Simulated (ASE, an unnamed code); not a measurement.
# Convergence of a linear-scaling basis for antifluorite-type Na2S, size series (96 atoms), part 2 of 2

Aim: test how closely localised support functions follow the reference on antifluorite-type Na2S, size series (96 atoms), and at what cost. A setting counts as converged where the r.m.s. difference of forces stays under 1 % of the r.m.s. force.

unnamed code; Kohn-Sham DFT, PBE, PAW (set soft_2), plane waves.

The cell: 32 S and 64 Na. Sampling is at Γ alone, for a cell whose shortest periodic width is 13 Å.

So far. Step 3 (Support functions low): Forces differ from the reference by 0.40 meV/Å r.m.s., 0.37 % of their size, within a tolerance of 1 %; the energy by -0.70 meV/atom. It took 70 s and 10 cycles; the reference's time can't be set against it, since the two runs asked for unlike analyses. Step 4 (Support functions medium): Forces differ from the reference by 0.40 meV/Å r.m.s., 0.37 % of their size, within a tolerance of 1 %; the energy by -0.70 meV/atom.

## (6) Support functions medium, radius 3.76 Å

Level of this step: Kohn-Sham DFT, PBE, PAW (set soft_2), localised support functions (medium) (unnamed code).

The radius confines each support function; a larger one gives more freedom and more work per atom.

File input.yaml:

```yaml
crystal:
  lattice:
    - [13.08, 0.0, 0.0]
    - [0.0, 13.08, 0.0]
    - [0.0, 0.0, 13.08]
  atoms:
    [... the 96 atom lines of step 2 ...]
kpoints:
  mp_grid: { grid: [1, 1, 1] }
hamiltonian:
  xc: pbe
scf:
  occupations: { method: fixed }
  eigensolver: { kind: { support_functions: { accuracy: medium, radius: 3.76 } } }
  max_iter: 150
output:
  forces: true
  eigenvalues: true
```

Started as:

```sh
dft run input.yaml --threads 4 --pin off --max-ram 8192MiB --backend cpu --events-out ev --progress --plain --runs-dir out
```

Numbers of over 12 decimals in the logs are rounded to 6 here.

Output:

```text
Warning: scf.eigensolver.kind.support_functions: disabling space-group detection — the functions' gradient is summed over unrotated k-points, so no spatial operation reduces the k-mesh or symmetrises the density; time reversal is kept, so that k and −k are solved as one point where they differ and the mesh holds both, and exact exchange and, on two spinor components, a DFT+U term hold to it where the run has them: [...]
settings of this run that can trade accuracy for cost: scf.eigensolver.kind.support_functions [...]
Engine: dft, x86_64-unknown-linux-gnu
Pseudopotentials: kind: paw
Pseudopotential: S, paw, valence charge 6, recommended cutoff 420 eV (normal), S.paw
Pseudopotential: Na, paw, valence charge 9, recommended cutoff 420 eV (normal), Na.paw
[... 5 lines on functional and potentials left out ...]
Error: SCF: the radius of support functions is under 4.06 Å, the least for these sites at the functions' level (scf.eigensolver.kind.support_functions.accuracy). Use scf.eigensolver.kind: auto, or type scf.eigensolver.kind.support_functions.radius at least as long, [...]
```

It took 0.96 s on 4 threads of Intel Xeon 6975P-C (Granite Rapids), shared host; peak memory 0.34 GiB.

The program refuses radii under 4.06 Å for these atoms at this level.

## (7) Changed: accuracy = "high"

Changed here: accuracy = "high".

This step: Kohn-Sham DFT, PBE, PAW (set soft_2), plane waves (unnamed code).

input.yaml, the sections that differ from step 6:

```yaml
scf:
  occupations: { method: fixed }
output:
  forces: true
  stress: true
  populations: intrinsic
  dos:
    method: { smearing: { sigma: 0.15 } }
    de: 0.1
    projected: { site_lists: { Na: [Na], S: [S] } }
  eigenvalues: true
accuracy: high
# crystal, kpoints, hamiltonian: as in step 6
```

Output:

```text
[...]
Crystal: 96 atoms, lattice volume = 2237.810 Å³
Basis set: ecut = 420 eV, 43723 PW (Γ), exchange–correlation on 200×200×200 points (8 copies of the dense FFT grid, shifted against one another)
Bands: 480, of which v1, the nominal top of the filled ones, is band 384 counted from 1 (383 counted from 0)
Symmetry: 1 space group operations
[...]
k-points: 1
[...]
SCF iter   1: F=—  HF=-124100.023985 eV  |F-HF|=—  |Δ(HF+E_count)|=         —  Δρ=6.98e-4  dr2=2.52e-2  ethr=1.77e-3  ⟨swp⟩=4.0  Hψ=1404  notcnv=0  defer=92
[...]
SCF iter   8: F=—  HF=-124099.978508 eV  |F-HF|=—  |Δ(HF+E_count)|=   8.66e-8  Δρ=3.05e-7  dr2=3.05e-9  ethr=5.04e-12  ⟨swp⟩=2.0  Hψ=516  notcnv=0
SCF iter   9: F=-124099.978508 eV  HF=-124099.978508 eV  |F-HF|=1.46e-10  |Δ(HF+E_count)|=   1.57e-9  Δρ=7.49e-8  dr2=1.38e-10  ethr=1.00e-12  ⟨swp⟩=4.0  Hψ=1248  notcnv=0
SCF 1 converged in 9 iterations: F = -124099.978508 eV  dr2 = 1.38e-10
[...]
SCF converged after 9 iterations
Free energy (F): -124099.978508 eV
[...]
Internal energy: -124099.978508 eV  (E = F + TS)
E sigma→0 (E₀):  -124099.978508 eV
Fermi energy:    2.072058 eV
[...]
Σ components = -124099.978508   (vs F -124099.978508, Δ=0.00e0)
--- Forces (eV/Å), atoms counted from 1 ---
  atom   1  S     -0.14134210    -0.12379917     0.12907829
  atom   2  Na     0.15044705    -0.02277949     0.07190558
  atom   3  Na     0.07814212     0.04763048     0.03258014
  atom   4  S     -0.09589130    -0.20540024     0.05109055
[...]
atom  96  Na     0.05254973     0.13976542    -0.12249024
  max |Σ_I F_I| component: 4.74e-7 eV/Å
--- Stress (GPa, compression-positive) ---
        0.435648      -0.033663       0.014317
       -0.033663       0.436946      -0.008503
        0.014317      -0.008503       0.440703
  P = ⅓ Tr σ = 0.4378 GPa (4.378 kbar)
--- Band table (eV) ---
[...]
--- intrinsic populations: 96 sites ---
  site symbol       q [e]
     0      S      7.2612
     1     Na      8.3714
     2     Na      8.3689
[...]
95     Na      8.3692
  spilling = 0.000000 (of n_electrons = 768.000000)
```

Run time: 24 s. Hardware: 4 threads; peak memory 3.1 GiB.

Forces differ from the reference by 0.002 meV/Å r.m.s., 0.0017 % of their size.

Runs without a result: support functions medium, radius 3.41 Å (error); support functions medium, radius 3.76 Å (error).

## (8) All settings compared

Differences are against the plane-wave reference (Kohn-Sham DFT, PBE, PAW (set soft_2), plane waves), whose r.m.s. force component is 0.110 eV/Å. Energies are set beside the reference only for runs with its functional, potentials and electron count. Times are for 4 threads of Intel Xeon 6975P-C (Granite Rapids), shared host. The reference's time includes the DOS, the stress and grids, which some other runs skip.

```tsv
run	Δ force, r.m.s. (meV/Å)	share of r.m.s. force (%)	Δ energy (meV/atom)	Δ pressure (GPa)	Δ gap (eV)	cycles	time	host memory (GiB)
reference	-	-	-	-	-	7	19 s	3.0
support functions low	0.403	0.368	-0.698	-	0	10	70 s	4.1
support functions medium	0.403	0.368	-0.698	-	0	10	69 s	4.1
accuracy = "high"	0.002	0.0017	0	0	0	9	24 s	3.1
```

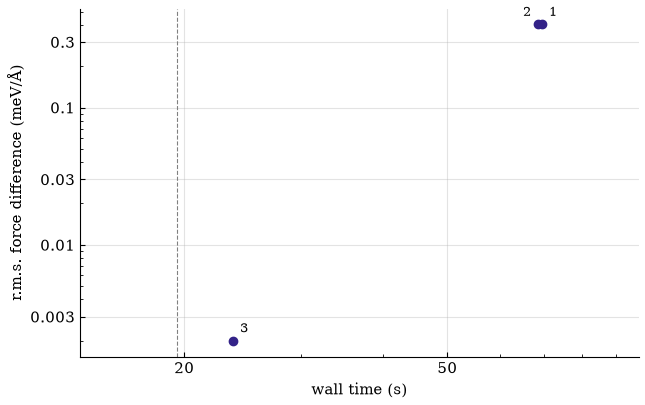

Force difference from the reference against wall time; the dashed line marks the reference's time. Points: 1 support functions low; 2 support functions medium; 3 accuracy = "high".

## (9) What the reference run shows

With the settings judged, the reference run is read for its physics.

Length of the force by element:

```tsv
element	coordination	atoms	mean length of the force (eV/Å)	spread	least	most
Na	all	64	0.147	0.059	0.031	0.385
S	all	32	0.225	0.083	0.073	0.412
```

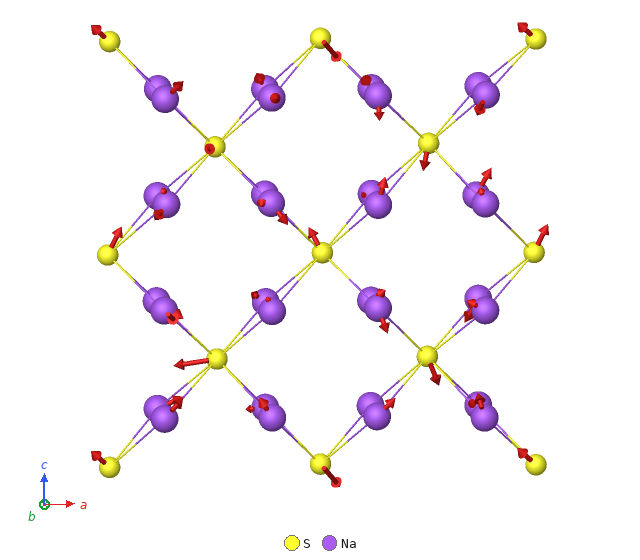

Forces as arrows; the longest in the cell is 0.412 eV/Å. Drawn is a slice 4 Å thick, seen along the normal of the ac plane.

Intrinsic-atomic-orbital charges by element:

```tsv
element	coordination	atoms	mean charge (e)	spread	least	most
Na	all	64	0.630	0.001	0.627	0.632
S	all	32	-1.26	0.0016	-1.26	-1.26
```

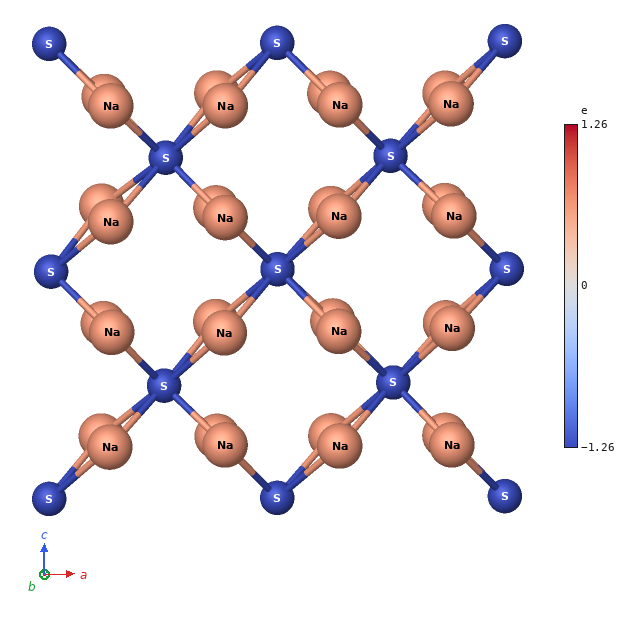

Atoms coloured by intrinsic-atomic-orbital charge. Drawn is a slice 5 Å thick, seen along the normal of the ac plane.

Density of states as counts of states in windows of 1 eV (from the Fermi level), total and the larger projections:

```tsv
from (eV)	to (eV)	total	S p	Na s	S s
-14	-11	0.0	0.0	0.0	0.0
-11	-10	17.4	0.0	2.6	14.8
-10	-9	46.5	0.0	4.1	42.2
-9	-2	0.0	0.0	0.0	0.0
-2	-1	58.1	45.0	11.8	0.7
-1	0	125.9	118.4	4.8	0.3
0	1	7.9	7.8	0.0	0.0
1	2	0.0	0.0	0.0	0.0
2	3	2.0	0.0	1.4	0.6
3	4	9.6	0.8	2.1	0.5
4	5	29.3	2.3	12.0	2.1
```

With fixed occupations the program's Fermi level is the highest filled level; weight inside the gap is the broadening of levels at its edges.

Between -26 and -14 eV lie 384 more states.

The stored curve holds about 640 of the 768 electrons; the rest, give or take the few that broadening carries across the Fermi level, lie in deeper levels below its range.

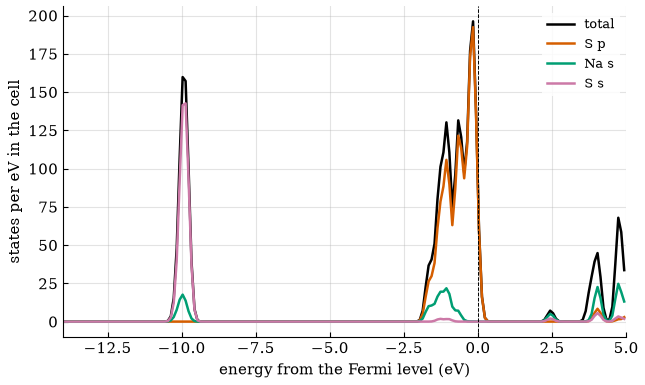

Total and projected density of states, with the broadening of the input.

The levels nearest the highest filled one (over half full), pooled over k-points and spins:

```tsv
level less the highest filled one (eV)	occupation
-0.104	2
-0.0931	2
-0.0908	2
-0.0107	2
-0.0089	2
0	2
2.45	0
3.77	0
3.81	0
3.83	0
3.99	0
4.01	0
```

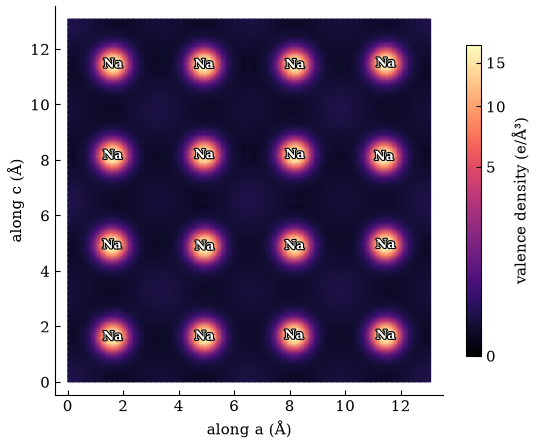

Valence density in the ac plane at fractional y = 0.120, with atoms of Na within 0.2 Å of it. It is the smooth field of the valence electrons, not physical close to the nuclei. The colour scale is stretched toward low values.

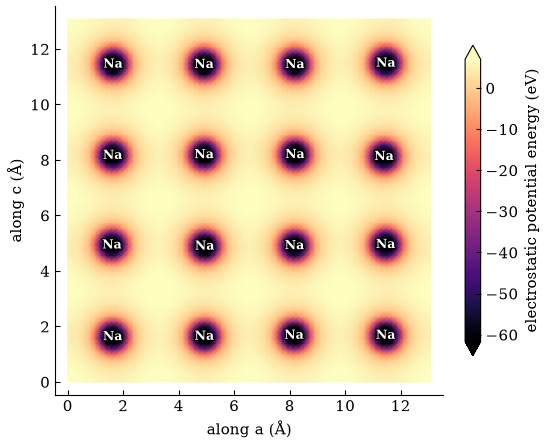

Electrostatic potential energy in the ac plane at fractional y = 0.120, with atoms of Na within 0.2 Å of it. With pseudopotentials it is smooth inside the atoms' cores, unlike the true potential.

Mean intrinsic-atomic-orbital charges: Na +0.63, S -1.26 e. The largest share in the top eV of filled states is S p (96 % of the projected weight), and in the lowest eV of empty states Na s (71 % of the projected weight).

## (10) Distances and neighbours

These statistics describe the geometry on which the runs were made.

Density 1.85 g/cm³, 23.31 Å³ an atom.

Pair distribution functions g(r), in bins of 0.2 Å:

```tsv
r (Å)	total	Na-Na	Na-S	S-S
2.70	1.39	0.00	3.12	0.00
2.90	4.79	0.00	10.76	0.00
3.10	0.23	0.52	0.00	0.00
3.30	3.24	7.29	0.00	0.00
3.50	0.00	0.00	0.00	0.00
3.70	0.00	0.00	0.00	0.00
3.90	0.00	0.00	0.00	0.00
4.10	0.00	0.00	0.00	0.00
4.30	0.00	0.00	0.00	0.00
4.50	1.52	2.11	0.00	5.24
4.70	3.68	5.72	0.00	10.39
4.90	0.00	0.00	0.00	0.00
5.10	0.00	0.00	0.00	0.00
5.30	1.51	0.00	3.40	0.00
5.50	3.66	0.28	7.93	0.00
5.70	1.42	3.19	0.00	0.00
5.90	0.00	0.00	0.00	0.00
6.10	0.00	0.00	0.00	0.00
6.30	0.00	0.00	0.00	0.00
6.50	1.20	1.82	0.00	3.54
6.70	0.10	0.13	0.00	0.36
6.90	0.00	0.00	0.01	0.00
7.10	2.85	0.01	6.38	0.00
7.30	2.80	6.12	0.18	0.00
7.50	0.05	0.12	0.00	0.00
7.70	0.00	0.00	0.00	0.00
7.90	1.43	2.14	0.00	4.33
```

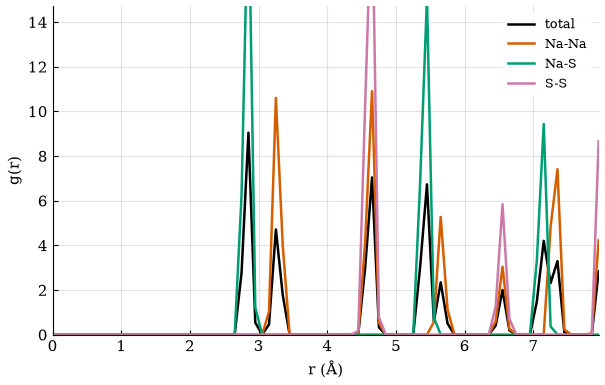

Pair distribution functions, with peaks cut at 14.

Bonds by pair of elements; cutoffs follow the first minimum of g(r), held within bounds set by covalent radii, and pairs that aren't listed don't count as bonded:

```tsv
pair A-B	cutoff (Å)	bonds	mean length (Å)	spread (Å)	shortest (Å)	B about A	A about B
Na-S	3.33	256	2.83	0.042	2.72	4	8
```

How many atoms have how many bonded neighbours:

```tsv
element	mean	4	8
Na	4	64	0
S	8	0	32
```

First main peaks of g(r), for some of the pairs, lie near 3.27 Å (Na-Na), 2.83 Å (Na-S) and 4.62 Å (S-S). With the cutoffs above, all Na atoms have 4 and all S atoms have 8 bonded neighbours.

The surroundings of S49, which bears the longest force, nearest first, numbered as they follow in the input and with coordinates relative to it.

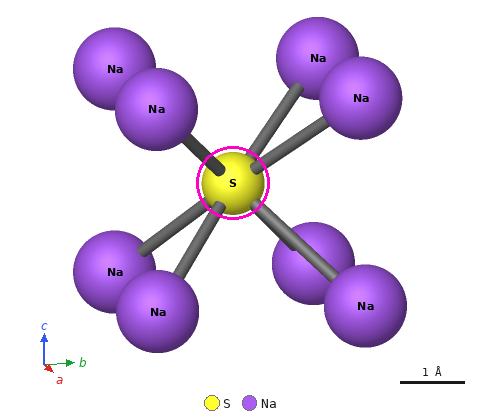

The atoms of the table, within 3.0 Å (arrows a, b, c point along x, y, z); some may hide others; the central atom is ringed.

```tsv
atom	x	y	z	distance (Å)	bonds	intrinsic-atomic-orbital charge (e)	Fx	Fy	Fz (eV/Å)
S49	0.00	0.00	0.00	0.00	8	-1.26	0.179	0.306	-0.210
Na35	-1.59	-1.56	1.57	2.72	4	0.63	-0.085	-0.077	0.129
Na81	1.63	-1.58	1.59	2.77	4	0.63	0.101	-0.036	0.107
Na39	-1.60	-1.55	-1.68	2.80	4	0.63	0.019	-0.136	0.008
Na89	1.65	-1.56	-1.64	2.80	4	0.63	0.007	-0.031	-0.134
Na6	-1.58	1.69	1.60	2.81	4	0.63	-0.083	0.023	-0.010
Na20	-1.59	1.63	-1.69	2.83	4	0.63	-0.040	0.155	0.081
Na50	1.65	1.69	1.63	2.87	4	0.63	0.051	-0.080	-0.068
Na72	1.68	1.76	-1.69	2.96	4	0.63	-0.059	-0.133	0.081
```

The column of bonds counts only the pairs Na-S within 3.33 Å; other neighbours, such as metal atoms beside each other in a compound, aren't counted, and periodic images can show an atom twice.

## (11) Summary of results

- free energy per atom: -1292.7081 eV/atom
- density: 1.853 g/cm³
- pressure: 0.4377 GPa
- r.m.s. force component: 0.1096 eV/Å
- gap (highest filled to lowest empty level): 2.451 eV
- wall time of the 4 DFT runs: 3 min

**Reading.** Against plane waves at 420 eV, the forces differ by 0.40 meV/Å (0.37 %) with support functions medium. At 96 atoms the fastest of the runs at a preset level, support functions medium, takes roughly 3.5 times the time of plane waves (whose run also made extra analyses, so the like-for-like ratio is larger), in 10 SCF cycles against 7. Differences between support functions and plane waves include what basis error the plane-wave run still has.

The highest filled and lowest empty levels differ by 2.45 eV at Γ alone; the mesh holds the band edges only if they fold onto it, so the gap at this level can be narrower or closed, while semilocal functionals tend to narrow gaps against experiment. With the cutoffs above, all Na atoms have 4 and all S atoms have 8 bonded neighbours.

Caveats: The geometry was built by rule, was displaced at random and isn't relaxed at this level: its force components are 0.11 eV/Å r.m.s.

[Logs are printed without paths, hosts, clocks, repeated set-up lines and the standing remarks that a program may print on its own settings, such as how far it seeks lower states.]

[Hosts, paths, dates, database ids (printed as entryN), source tags and the programs' standing remarks are cut or masked in the printed files.]
